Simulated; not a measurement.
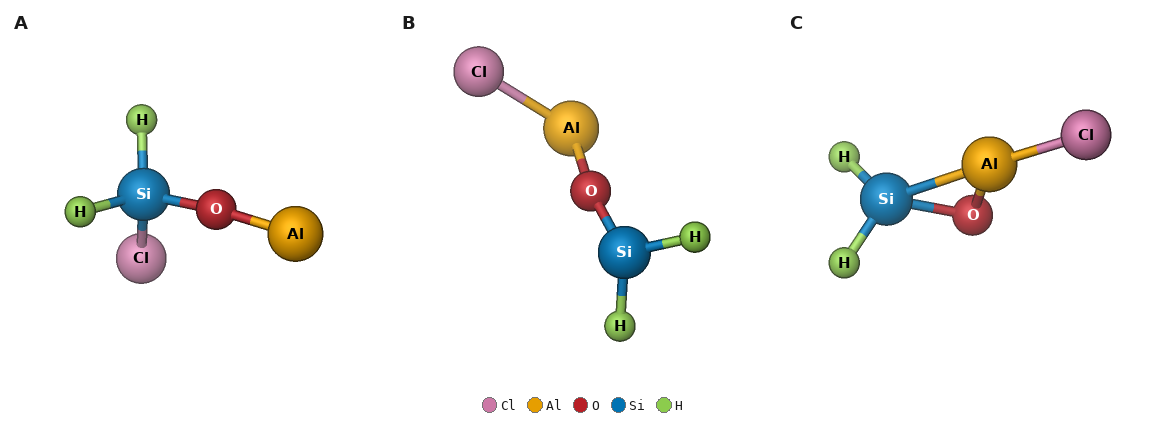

3 stationary structures of one formula. Geometries: PBE-D4/def2-SVP. Electronic energies: PBE-D4/def2-SVP, without zero-point energy. No frequency run is at hand to confirm each as a minimum.

Question: Rank them by energy, lowest first.

Answer: A is lowest (Cs); C lies 23.0 kcal/mol above it (Cs), B lies 41.9 kcal/mol above it (Cs).

Cost: 3 timed runs behind this (inputs of 6 atoms) took 16 to 28 s of wall time each, on 2 threads of Arm Neoverse V2. The hosts were shared, and the program was a development build.
